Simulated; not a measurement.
```yaml
crystal:
  periodic: [false, false, false]
  atoms:
    - {symbol: C, position_ang: [0.939670, -1.368192, -1.263586]}
    - {symbol: O, position_ang: [-0.161066, -0.854492, -0.533205]}
    - {symbol: C, position_ang: [-0.907125, -1.877884, 0.103127]}
    - {symbol: Ga, position_ang: [0.344049, 0.827564, 0.771984]}
    - {symbol: C, position_ang: [-1.487297, 1.259981, 1.404675]}
    - {symbol: C, position_ang: [1.167419, 2.010475, -0.593216]}
    - {symbol: H, position_ang: [0.583822, -2.073568, -2.020455]}
    - {symbol: H, position_ang: [1.646448, -1.869679, -0.593943]}
    - {symbol: H, position_ang: [1.429544, -0.525763, -1.747428]}
    - {symbol: H, position_ang: [-1.748993, -1.403015, 0.602605]}
    - {symbol: H, position_ang: [-0.290519, -2.403124, 0.840298]}
    - {symbol: H, position_ang: [-1.273215, -2.587504, -0.644843]}
    - {symbol: H, position_ang: [1.294323, -0.039784, 1.709081]}
    - {symbol: H, position_ang: [-1.869396, 0.548972, 2.140718]}
    - {symbol: H, position_ang: [-1.484008, 2.245634, 1.879851]}
    - {symbol: H, position_ang: [-2.192131, 1.311288, 0.569864]}
    - {symbol: H, position_ang: [2.167887, 1.691864, -0.894629]}
    - {symbol: H, position_ang: [1.259593, 3.023010, -0.188769]}
    - {symbol: H, position_ang: [0.539295, 2.079915, -1.485932]}
basis:
  gaussian: {orbitals: def2-TZVPP}
hamiltonian: {xc: pbe, dispersion: d4}
output: {forces: true, orbitals: {seedname: orbitals}}
```

What structure does this define?

The molecule is C₄H₁₃GaO. Its SMILES string is `C[O+](C)[GaH-]([CH3])[CH3]`. This geometry has Cs symmetry. Coordination, clear cases only: 4 C tetrahedral.

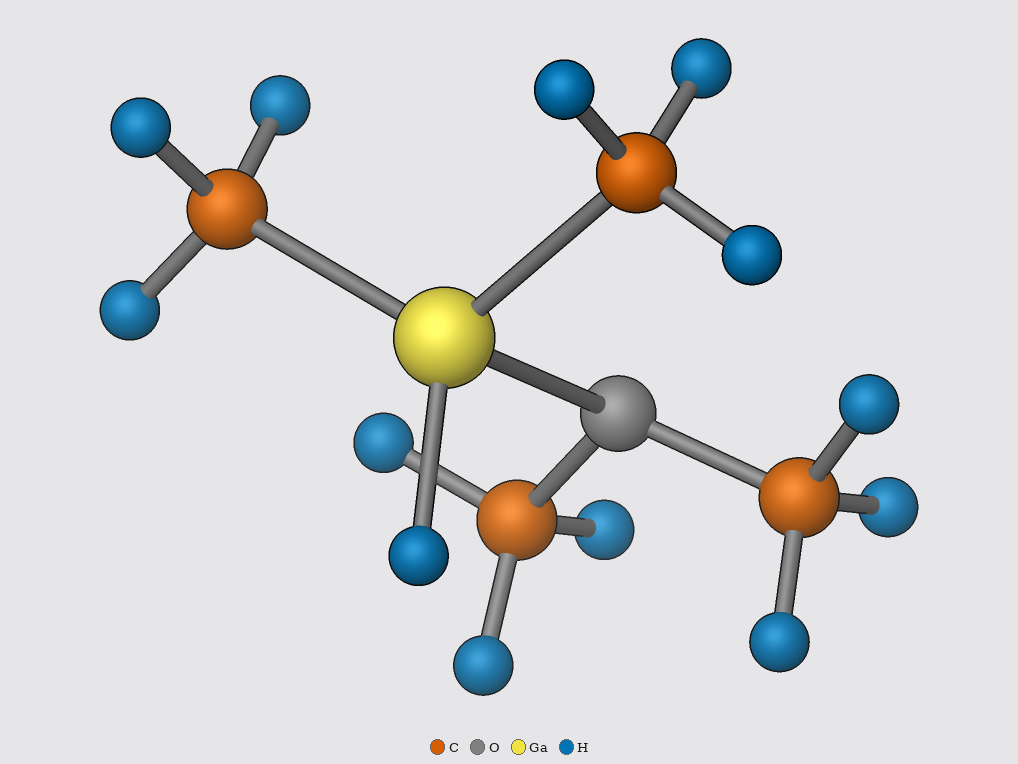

Figure made from data computed with an electronic-structure code.

The PBE-D4/def2-TZVPP single point behind this (19 atoms in its input) took 7.5 s (wall time) on one NVIDIA H100 GPU, with 2 threads (processor not recorded). The GPU was shared with other jobs. The program was a development build.
